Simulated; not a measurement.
# SnSeS (1T monolayer (Janus)): band gap by G0W0 on PBE, part 2 of 2

Aim: the quasiparticle gap of SnSeS (1T monolayer (Janus)), starting from PBE.

PBE, then G0W0 on it, plane waves, PAW. Known limits of the many-body steps: finite bands, screening cutoff and k mesh; no spin-orbit coupling in G0W0; screening cutoff under 40 eV in some runs; crude mesh.

So far. Step 3 (The PBE band structure): Over mesh and path the gap is 0.973 eV, from k = Γ to k = (0.500, 0.000, 0.000). The least direct gap found is 1.365 eV, at k = (0.500, 0.000, 0.000).

In doubt: masses and optical values from hybrid runs of this build are listed as unsure (in some of the runs), which bears on the screening that GW takes from such a start.

### Step 4. G0W0 on the 6×6×1 mesh

G0W0 replaces the xc potential by a self-energy built once from the orbitals of the start. Levels are corrected in the window of bands that the input names, at points of the mesh.

This step: G0W0 on PBE, plane waves, PAW; PAW set soft_1.

input.yaml

```yaml
crystal:
  lattice:
    - [3.7883324457, 0.0, 0.0]
    - [-1.8941662229, 3.280792136, 0.0]
    - [0.0, 0.0, 29.3]
  atoms:
    - { symbol: Sn, position: [0.0, 0.0, 0.5026720531] }
    - { symbol: S, position: [0.3333333333, 0.6666666667, 0.5523797942] }
    - { symbol: Se, position: [0.6666666667, 0.3333333333, 0.4476202058] }
  periodic: [true, true, false]
kpoints:
  mp_grid: { grid: [6, 6, 1] }
hamiltonian:
  xc: pbe
  pseudopotentials: { kind: paw, paw: { folder: soft_1 } }
scf:
  occupations: { method: fixed }
  convergence: { dr2_threshold: 1.0e-10 }
gw:
  n_empty_bands: 706
  ecut_chi: 90.0
  qp_bands: [v2, c2]
  qp_kpoints: band_edges
  screening: { model: contour_deformation }
```

On the command line:

```
> dft run input.yaml --threads 8 --pin off --max-ram 17510MiB --backend cpu --events-out ev --progress --plain --runs-dir out
```

Numbers of over 12 decimals in the logs are rounded to 6 here.

Output:

```text
[...]
Crystal: 3 atoms, lattice volume = 364.162 Å³
Basis set: ecut = 420 eV, 7093 PW (Γ)
Bands: 22, of which v1, the nominal top of the filled ones, is band 18 counted from 1 (17 counted from 0)
Symmetry: 6 space group operations
[...]
k-points: 7 of 36 (time reversal used)
[...]
SCF iter   1: F=—  HF=-12396.886376 eV  |F-HF|=—  |Δ(HF+E_count)|=         —  Δρ=1.59e-2  dr2=1.52e0  ethr=3.10e-3  ⟨swp⟩=8.1  Hψ=810  notcnv=0  defer=13
[...]
SCF iter  12: F=-12396.470070 eV  HF=-12396.470070 eV  |F-HF|=1.27e-11  |Δ(HF+E_count)|=  2.00e-10  Δρ=7.91e-8  dr2=1.49e-11  ethr=1.00e-12  ⟨swp⟩=16.0  Hψ=967  notcnv=0
SCF 1 converged in 12 iterations: F = -12396.470070 eV  dr2 = 1.49e-11
[...]
G₀W₀ screening: q 1/7
[... further progress lines ...]
SCF converged after 12 iterations
Free energy (F): -12396.470070 eV
[...]
Internal energy: -12396.470070 eV  (E = F + TS)
E sigma→0 (E₀):  -12396.470070 eV
Fermi energy:    -6.252219 eV
[...]
--- Band table (eV; the first three rows and the last of 7) ---
  k-point 0: bands = [... 14 lower, -7.1455, -7.1455, -6.2522, -6.2522, -4.5986, -2.9801, -1.4557, -1.4557]
  k-point 1: bands = [... 14 lower, -7.6410, -7.4673, -7.1671, -6.3100, -3.9809, -2.2159, -1.1829, -0.9097]
  k-point 2: bands = [... 14 lower, -8.4406, -8.3476, -6.9788, -6.5290, -4.7785, -1.9087, -0.5742, -0.3193]
  k-point 6: bands = [... 14 lower, -9.7747, -9.4852, -7.1599, -7.0215, -4.2242, -0.7616, -0.6464, 0.4701]
--- G₀W₀: contour deformation, 7 samples at zero and on the imaginary axis and 3 off it, 36 q-points, 706 empty bands' worth ---
  eigenvalues of the whole cell's RPA ε∞ on this k-mesh (on a slab, of 1 + 4πα/V) = 1.1643, 2.9207, 2.9207; static W/v taken at q = 0 is 0.543168
  gw.qp_kpoints: band_edges: 6 of 7 stored k-points solved, in 1 pass; an edge of the gap read off the rows below is read off those points alone
    valence top: of the k-points left out ik 5 came nearest to being solved in a further pass, in band 18 (counted from 1, as in the quasiparticle table): it holds the edge there only if its correction is more favourable than any solved in that band by at least 0.541 eV; those differ by 0.069 eV
    conduction bottom: of the k-points left out ik 5 came nearest to being solved in a further pass, in band 19 (counted from 1, as in the quasiparticle table): it holds the edge there only if its correction is more favourable than any solved in that band by at least 0.847 eV; those differ by 0.106 eV
    ik  band        ε_KS         Σx   Σc(E_QP)       V_xc       Z   E_QP_lin       E_QP  E_QP is
     0    17     -6.2522   -17.5309     1.4599   -15.4594  0.7188    -6.8790    -6.8639  root
     0    18     -6.2522   -17.5309     1.4599   -15.4594  0.7188    -6.8790    -6.8639  root
     0    19     -4.5986   -11.1597    -2.9125   -14.5870  0.7544    -4.0775    -4.0837  root
     0    20     -2.9801    -8.1180    -3.6915   -12.2861  0.7664    -2.4970    -2.5036  root
     1    17     -7.1671   -16.9280     2.2119   -14.0124  0.6967    -7.8990    -7.8708  root
     1    18     -6.3100   -17.5848     1.5161   -15.4686  0.7157    -6.9244    -6.9101  root
     1    19     -3.9809   -11.7779    -3.1913   -15.5506  0.7324    -3.3871    -3.3995  root
     1    20     -2.2159    -7.8040    -3.7642   -12.0489  0.7653    -1.7314    -1.7352  root
     2    17     -6.9788   -17.3089     2.1319   -14.4875  0.7000    -7.6941    -7.6683  root
     2    18     -6.5290   -17.5667     1.6425   -15.3160  0.7102    -7.1533    -7.1373  root
     2    19     -4.7785   -10.7256    -3.0360   -14.2849  0.7426    -4.2471    -4.2553  root
     2    20     -1.9087    -7.8112    -3.8193   -12.1269  0.7556    -1.4098    -1.4123  root
     3    17     -6.9622   -17.3150     2.0760   -14.5571  0.6994    -7.6680    -7.6442  root
     3    18     -6.6448   -17.5596     1.7060   -15.2426  0.7070    -7.2746    -7.2558  root
     3    19     -5.2797   -10.6292    -2.8365   -13.9557  0.7454    -4.7834    -4.7897  root
     3    20     -1.9960    -7.6281    -3.8199   -11.9321  0.7701    -1.5032    -1.5120  root
     4    17     -7.2059   -16.8142     1.8811   -14.3018  0.6940    -7.8590    -7.8372  root
     4    18     -6.7424   -17.2797     1.9205   -14.6917  0.7065    -7.4311    -7.4100  root
     4    19     -3.9891   -11.7925    -3.2601   -15.6482  0.7258    -3.3787    -3.3934  root
     4    20     -1.3381    -7.8925    -4.0804   -12.5146  0.7583    -0.7833    -0.7965  root
     6    17     -7.1599   -17.2952     2.2125   -14.4306  0.6855    -7.8324    -7.8119  root
     6    18     -7.0215   -17.1464     1.9543   -14.5229  0.7016    -7.7172    -7.6906  root
     6    19     -4.2242   -11.1704    -3.2200   -14.9754  0.7279    -3.6267    -3.6392  root
     6    20     -0.7616    -7.8341    -4.0655   -12.4252  0.7449    -0.2213    -0.2359  root
```

It took 9.2 min on 8 threads of Arm Neoverse V1, shared host; peak memory 14 GiB.

Numbers from this step:

```yaml
bands_summed: 724
plane_waves_in_the_screening_matrix: 651
q_points_in_the_mesh: 36
g0w0_gap_over_the_corrected_points: 2.074 eV
k_of_the_valence_top: 0, 0, 0
k_of_the_conduction_bottom: 0, -0.5, 0
starting_gap_on_the_mesh: 0.9725 eV
z_at_the_valence_top: 0.7188
z_at_the_conduction_bottom: 0.7454
least_direct_g0w0_gap_over_the_corrected_points: 2.466 eV
```

Over 6 of 7 irreducible mesh points the G0W0 gap is 2.074 eV, from k = Γ to k = (0.000, -0.500, 0.000). The PBE gap of this run on the mesh is 0.973 eV. The two states that bound the G0W0 gap lie that far apart at the start, so the correction of the gap is 2.074 − 0.973 = +1.101 eV.

Labels follow the order of the start: v1 is the top filled band, c1 the lowest empty one; levels that stay degenerate share a row, the window can cut a multiplet, doubted levels are not marked in this list, bands outside the window were not corrected, and the list may be a part of the corrected levels. The levels before and after the correction (eV, zero at the valence-band top of each column):

```tsv
	conduction bottom	valence top
Kohn-Sham	0.97	0.00
G0W0	2.07	0.00
```

```tsv
	level	occupation	energy (eV)
Kohn-Sham	Γ v2-v1	2	0.000
Kohn-Sham	Γ c1	0	1.654
Kohn-Sham	Γ c2	0	3.272
Kohn-Sham	(0 -0.5 0) v2	2	-0.710
Kohn-Sham	(0 -0.5 0) v1	2	-0.393
Kohn-Sham	(0 -0.5 0) c1	0	0.973
Kohn-Sham	(0 -0.5 0) c2	0	4.256
G0W0	Γ v2-v1	2	0.000
G0W0	Γ c1	0	2.780
G0W0	Γ c2	0	4.360
G0W0	(0 -0.5 0) v2	2	-0.780
G0W0	(0 -0.5 0) v1	2	-0.392
G0W0	(0 -0.5 0) c1	0	2.074
G0W0	(0 -0.5 0) c2	0	5.352
```

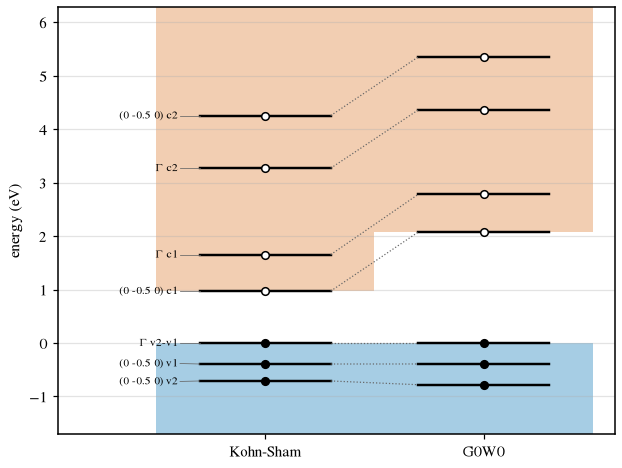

Levels before and after the correction. Shaded: valence and conduction bands. Filled marks are occupied levels, open marks empty ones.

The parts of the quasiparticle energy for the two states that bound the G0W0 gap, in eV on the run's own scale (QP = start + Σx + Σc − Vxc, with Σc at the quasiparticle energy):

```tsv
edge	k	band	start	Σx	Σc	Vxc	Z	QP
valence top	Γ	17	−6.252	−17.531	1.460	−15.459	0.719	−6.864
conduction bottom	(0.000, -0.500, 0.000)	19	−5.280	−10.629	−2.837	−13.956	0.745	−4.790
```

### Step 5. Spin-orbit coupling

This run has two-component orbitals with spin-orbit coupling.

This step: DFT, PBE with spin-orbit coupling, plane waves, PAW; PAW set soft_1.

input.yaml

```yaml
crystal:
  lattice:
    - [3.7883324457, 0.0, 0.0]
    - [-1.8941662229, 3.280792136, 0.0]
    - [0.0, 0.0, 29.3]
  atoms:
    - { symbol: Sn, position: [0.0, 0.0, 0.5026720531] }
    - { symbol: S, position: [0.3333333333, 0.6666666667, 0.5523797942] }
    - { symbol: Se, position: [0.6666666667, 0.3333333333, 0.4476202058] }
  periodic: [true, true, false]
kpoints:
  mp_grid: { grid: [9, 9, 1] }
  band_path:
    path:
      - [0, 0, 0]
      - [0.5, 0, 0]
      - [0.3333333333333, 0.3333333333333, 0]
      - [0, 0, 0]
    npoints: 10
hamiltonian:
  xc: pbe
  pseudopotentials: { kind: paw_fr, paw: { folder: soft_1 } }
scf:
  occupations: { method: fermi_dirac, width: 0.02 }
  n_extra_bands: 10
magnetization:
  noncollinear: true
  spin_orbit: true
output:
  eigenvalues: true
  forces: true
  stress: true
  write_density: true
  write_potential: true
  elf: true
  volumetric_format: npy
```

Output:

```text
[...]
non-collinear run that drives no moment, with spin-orbit: no starting moment large enough to seed its density (crystal.atoms[].spin), no starting occupations that ask for one, no magnetisation constraint and no magnetic field, so the semilocal B_xc is pinned to zero
Crystal: 3 atoms, lattice volume = 364.162 Å³
Basis set: ecut = 420 eV, 7093 PW (Γ), exchange–correlation on 54×54×400 points (8 copies of the dense FFT grid, shifted against one another)
Bands: 46, of which v1, the nominal top of the filled ones, is band 36 counted from 1 (35 counted from 0)
Symmetry: 6 space group operations + 6 with time reversal
[...]
k-points: 12 of 81 (time reversal used)
Projection manifold: j_resolved (fully-relativistic pseudo-atomic orbitals)
[...]
SCF iter   1: F=—  HF=-12399.194798 eV  |F-HF|=—  |Δ(HF+E_count)|=         —  Δρ=1.59e-2  dr2=1.53e0  dr2_m=0.00e0 (ungated)  ethr=3.10e-3  |M|=0.00e0 ∫|m|=0.00e0 μB  |m|>n=0.0e0 m-floor=0.0e0 τ_xc=0.0e0  β_m=0.30  ⟨swp⟩=17.1  Hψ=4248  notcnv=0  defer=3
[...]
SCF iter   9: F=-12398.786932 eV  HF=-12398.786932 eV  |F-HF|=2.05e-8  |Δ(HF+E_count)|=   5.37e-7  Δρ=4.29e-6  dr2=3.96e-8  dr2_m=0.00e0 (ungated)  ethr=2.78e-10  |M|=0.00e0 ∫|m|=0.00e0 μB  |m|>n=0.0e0 m-floor=0.0e0 τ_xc=0.0e0  ⟨swp⟩=30.8  Hψ=6155  notcnv=0
SCF 1 converged in 9 iterations: F = -12398.786932 eV  dr2 = 3.96e-8
[...]
WARN: The input density's exchange-correlation potential varies sharply where the density is thin. Do not read a vacuum level from v_tot or v_xc, or from such a field of the output density. On a cell that repeats whose density bears no net charge and no dipole along the vacuum's axis use v_es (v_loc + v_h of the components); under efield.dipole_correction with no amplitude use v_es + v_field, which holds any external [...]
SCF converged after 9 iterations
Magnetization: |M| = 0.0000 μB,  M = (+0.0000, +0.0000, +0.0000) μB
Absolute magnetization: 0.0000 μB (∫|m|)
  site 0: m = (+0.0000, +0.0000, +0.0000) μB, |m| = 0.0000 μB  (R = 1.08 Å)
  site 1: m = (+0.0000, +0.0000, +0.0000) μB, |m| = 0.0000 μB  (R = 1.08 Å)
  site 2: m = (+0.0000, +0.0000, +0.0000) μB, |m| = 0.0000 μB  (R = 1.12 Å)
Free energy (F): -12398.786932 eV
[...]
Internal energy: -12398.786932 eV  (E = F + TS)
E sigma→0 (E₀):  -12398.786932 eV
Fermi energy:    -5.685253 eV
[...]
--- Forces (eV/Å), atoms counted from 1 ---
  atom   1  Sn    -0.00000000    -0.00000000     0.01259525
  atom   2  S      0.00000000     0.00000000     0.00008465
  atom   3  Se    -0.00000000    -0.00000000    -0.01272396
  max |Σ_I F_I| component: 4.41e-5 eV/Å
--- 2D stress c σ (N/m, compression-positive) ---
       -0.047893       0.000000       0.000000
        0.000000      -0.047893       0.000000
        0.000000       0.000000       0.000000
  P = ½ c Tr σ = -0.0479 N/m
--- Band table (eV; the first three rows and the last of 12) ---
  k-point 0: bands = [... 32 lower, -6.3876, -6.3876, -6.1181, -6.1181, -4.5901, -4.5901, -3.0246, -3.0246, ... 6 higher]
  k-point 1: bands = [... 32 lower, -6.9501, -6.8954, -6.2600, -6.2497, -4.1391, -4.0797, -2.4691, -2.4109, ... 6 higher]
  k-point 2: bands = [... 32 lower, -7.1121, -7.0990, -6.3740, -6.3685, -4.1634, -4.1166, -2.1345, -2.0679, ... 6 higher]
  k-point 11: bands = [... 32 lower, -7.2274, -7.1203, -7.0248, -7.0053, -4.2593, -4.1864, -0.8823, -0.7642, ... 6 higher]
  ° read free of the cell's end (the report's vacuum.weakly_bound_levels)
```

The job ended after 27 s (8 threads; peak memory 2.4 GiB).

Numbers from this step:

* filled bands: 36
* gap: 0.8445 eV
* valence top at: Γ
* conduction bottom at: M
* least direct gap: 1.357 eV
* cell height: 29.30 Å
* thickness between outer atoms: 3.069 Å
* ionisation potential (top face): 6.290 eV
* electron affinity (top face): 5.446 eV

Over mesh and path the gap is 0.844 eV, from k = Γ to k = (0.500, 0.000, 0.000). The least direct gap found is 1.357 eV, at k = (0.500, 0.000, 0.000). On the 9×9×1 mesh alone the same run gives 0.895 eV, so that mesh misses an edge of PBE+SOC: 0.895 − 0.844 = +0.051 eV. PBE+SOC against PBE: 0.844 − 0.973 = −0.129 eV. The runs also differ in mesh (6×6×1 and 9×9×1), so how much of this comes from spin-orbit coupling alone is not known. The program's warnings for this run: xc potential rough in thin density.

### Step 6. Side by side

Each gap is the least one over the points named; times are wall times on shared hosts, not benchmarks. A G0W0 time includes the run's own self-consistent start. Rows marked * are further runs, not shown as steps, whose inputs differ from the G0W0 step on the same start in the columns given; solver thresholds can differ too. Rows marked ? have an edge level that the program doubts. Symmetry makes (0.500, 0.000, 0.000) and (0.000, -0.500, 0.000) one point.

```tsv
level	mesh	files, cutoff	bands summed, screening	points	gap (eV)	valence top	conduction bottom	least direct gap (eV)	time
PBE	6×6×1	soft_1 PAW, 420 eV	-	mesh and path	0.973	Γ	(0.500, 0.000, 0.000)	1.365	3 s
PBE+SOC	9×9×1	soft_1 PAW, 420 eV	-	mesh and path	0.844	Γ	(0.500, 0.000, 0.000)	1.357	27 s
G0W0@PBE*?	6×6×1	soft_1 PAW, 420 eV	134, 27 eV	6 of 7 irreducible mesh points	2.024	Γ	(0.000, -0.500, 0.000)	2.476	22 s
G0W0@PBE*	6×6×1	soft_1 PAW, 420 eV	346, 54 eV	6 of 7 irreducible mesh points	2.035	Γ	(0.000, -0.500, 0.000)	2.450	1.7 min
G0W0@PBE	6×6×1	soft_1 PAW, 420 eV	724, 90 eV	6 of 7 irreducible mesh points	2.074	Γ	(0.000, -0.500, 0.000)	2.466	9.2 min
G0W0@PBE*	9×9×1	soft_1 PAW, 420 eV	346, 54 eV	10 of 12 irreducible mesh points	2.145	Γ	(0.000, 0.444, 0.000)	2.551	5.7 min
G0W0@PBE*	3×3×1	soft_1 PAW, 420 eV	346, 54 eV	2 of 3 irreducible mesh points	2.201	Γ	(0.000, 0.333, 0.000)	2.376	27 s
```

### Step 7. What came out

```
PBE gap over mesh and path                       : 0.973 eV, from k = Γ to k = (0.500, 0.000, 0.000)
G0W0@PBE gap over 6 of 7 irreducible mesh points : 2.074 eV, from k = Γ to k = (0.000, -0.500, 0.000)
PBE+SOC gap over mesh and path                   : 0.844 eV
GW settings                                      : 6×6×1 mesh, 706 empty bands, screening to 90 eV, PAW set soft_1 files
known limits                                     : finite bands, screening cutoff and k mesh; no spin-orbit coupling in G0W0; screening cutoff under 40 eV in some runs; crude mesh
```

Over 6 of 7 irreducible mesh points the G0W0 gap is 2.074 eV, from k = Γ to k = (0.000, -0.500, 0.000). The PBE gap of this run on the mesh is 0.973 eV. The two states that bound the G0W0 gap lie that far apart at the start, so the correction of the gap is 2.074 − 0.973 = +1.101 eV. The valence state moves by −6.864 − (−6.252) = −0.612 eV and the conduction state by −4.790 − (−5.280) = +0.490 eV, on the run's own scale; how far single levels stand from their limit in bands is not shown. Both edges that PBE shows over mesh and path lie at k points where levels were corrected. Levels at other points were not corrected, so a lower G0W0 gap elsewhere in the zone is not ruled out. From 134 bands and 27 eV to 724 bands and 90 eV the gap moves by 2.074 − 2.024 = +0.050 eV (rung by rung 2.024, 2.035, 2.074 eV); bands and screening cutoff rise together, so their parts are not told apart. An edge row is in doubt in the run with 134 bands, so no limit is drawn and it is not known. With the 9×9×1 mesh in place of the 6×6×1 mesh and all else as in the G0W0@PBE row with 346 bands, the gap differs by 2.145 − 2.035 = +0.110 eV, and that of the start by 1.034 − 0.973 = +0.061 eV; an edge lies at another k point, so this need not be the shift of one pair of states. With the 3×3×1 mesh in place of the 6×6×1 mesh and all else as in the G0W0@PBE row with 346 bands, the gap differs by 2.201 − 2.035 = +0.166 eV, and that of the start by 1.448 − 0.973 = +0.475 eV; an edge lies at another k point, so this need not be the shift of one pair of states. G0W0 on other starts in this series, not shown as steps and not all at these settings: 2.482 eV on HSE06 (6×6×1, soft_1 PAW, 346 bands, 54 eV). PBE+SOC against PBE: 0.844 − 0.973 = −0.129 eV. The runs also differ in mesh (6×6×1 and 9×9×1), so how much of this comes from spin-orbit coupling alone is not known. What spin-orbit coupling does to the G0W0 levels was not computed, so no sum with the G0W0 gap is formed. The G0W0 runs are scalar-relativistic. G0W0 is shown with one set of atomic data (soft_1 PAW), so the error from the files is not known here. A screening cutoff under 40 eV is crude: G0W0@PBE with 134 bands at 27 eV. The 3×3×1 mesh is crude for this cell: the images of its supercell lie only 11 Å apart. Failed or unusable runs on PBE in this series, left out of the table: G0W0@PBE (6×6×1 mesh, soft_1 PAW files, 420 eV, 1297 empty bands) reached its time limit after 25 min.

[Paths, hosts, dates, memory and timing lines, banners, echoed tables and standing remarks are left out of the program output.]

[Logs are printed without paths, hosts, clocks, repeated set-up lines and the standing remarks that a program may print on its own settings, such as how far it seeks lower states.]

[Runs of the session that timed out or met a known fault of the program may be left out.]

[Cells called generated may have been cut or substituted from an entry of the Crystallography Open Database or the Materials Project.]

[Hosts, paths, dates, database ids (printed as entryN), source tags and the programs' standing remarks are cut or masked in the printed files.]
